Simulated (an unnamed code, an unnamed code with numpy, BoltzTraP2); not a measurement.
# KAgBr2 (invented, CuAu-ordered zincblende type): Seebeck coefficient, 600 K against p-type doping, fitted and tested on a withheld row

System: KAgBr2 (invented, CuAu-ordered zincblende type), 1 K, 1 Ag and 2 Br in the cell, space group P-4m2. Cell as run: a = 4.946, b = 4.946, c = 6.472 Å, angles 90.0, 90.0, 90.0°, 4 atoms. From the study “KAgBr2 (invented, CuAu-ordered zincblende type): band edges, effective masses and transport”.

Method: DFT PBE, scalar-relativistic, plane waves, PAW (unnamed code). Settings shared by all rows: cutoff 420 eV. Semilocal functionals usually give gaps that are too small, and light masses that are too light along with them. Spin–orbit coupling is left out, which can shift and split bands of the heavier elements. The structure was built on a prototype and is not known to exist; its stability against other structures was not tested.

Boltzmann transport in rigid bands with a constant relaxation time, without phonon drag. Mean of the diagonal.

Computed values, one withheld:

| p-type doping (cm⁻³) | Seebeck coefficient, 600 K (μV/K) |
| --- | --- |
| 1.000e17 | 1019.1 |
| 1.000e18 | 820.7 |
| 3.000e18 | 726.0 |
| 1.000e19 | ? |
| 3.000e19 | 527.6 |
| 1.000e20 | 423.7 |
| 3.000e20 | 328.5 |
| 1.000e21 | 223.1 |

What Seebeck coefficient, 600 K should the row at p-type doping = 1.000e19 cm⁻³ hold? Fit a suitable law to the other rows.

**Law.** For a non-degenerate semiconductor the Seebeck coefficient moves by (k/e) ln 10 = 198 μV/K for each decade of carriers, a straight line in log10 n. Only rows with |S| over 200 μV/K (a picked bound, near the onset of degeneracy) and past any maximum of |S| are used. In symbols, S = c0 + c1 log10 n, with Seebeck coefficient, 600 K in μV/K.

**Fit.** Least squares on 7 rows: the means are 19.2044 for log10 n and 581.243 for the value; the sums about the means are Sxx = 12.39 and Sxy = -2463.6. So c1 = Sxy/Sxx = -198.837 and c0 = 581.243 − c1 × 19.2044 = 4399.79.

| p-type doping (cm⁻³) | log10 n | computed | fit | computed − fit |
| --- | --- | --- | --- | --- |
| 1.000e17 | 17 | 1019.1 | 1019.56 | -0.46 |
| 1.000e18 | 18 | 820.7 | 820.72 | -0.02 |
| 3.000e18 | 18.477 | 726.0 | 725.88 | 0.12 |
| 3.000e19 | 19.477 | 527.6 | 527.04 | 0.56 |
| 1.000e20 | 20 | 423.7 | 423.05 | 0.65 |
| 3.000e20 | 20.477 | 328.5 | 328.20 | 0.30 |
| 1.000e21 | 21 | 223.1 | 224.21 | -1.11 |

The slope is -199 μV/K a decade, 100 % of the non-degenerate 198.

**Prediction.** At p-type doping = 1.000e19 cm⁻³, log10 n = 19, so the law predicts 621.89 μV/K. The computed value is 622.3 μV/K, 0.41 above the prediction (0.1 % of it). The row lies between fitted rows, so this is an interpolation. The miss is smaller than the rms residual of the fit, 0.57.

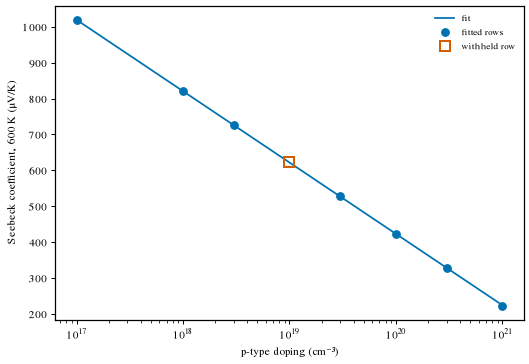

The rows, the fitted law and the withheld row.

Measured cost of this study's runs, whether or not they are used above (unnamed code, PBE, KAgBr2, 4 atoms, cutoff 420 eV), all on 2 threads of AMD EPYC 9R45 (Zen 5), shared host:

| run | k-mesh | dense mesh | runs | wall time |
| --- | --- | --- | --- | --- |
| SCF | 4×4×4 | – | 1 | 0.96 s |
| cell relaxation | 4×4×4 | – | 1 | 5 s |
| cell relaxation | 6×6×4 | – | 2 | 5.3 to 14 s each |
| SCF | 6×6×4 | – | 1 | 1.6 s |
| SCF, dense-mesh levels and bands, from a saved state | 6×6×4 | 12×12×10 | 1 | 10 s |
| SCF and states at listed k-points, from a saved state | 6×6×4 | – | 3 | 2.4 to 6.2 s each |

[Hosts, paths, dates, database ids (printed as entryN), source tags and the programs' standing remarks are cut or masked in the printed files.]
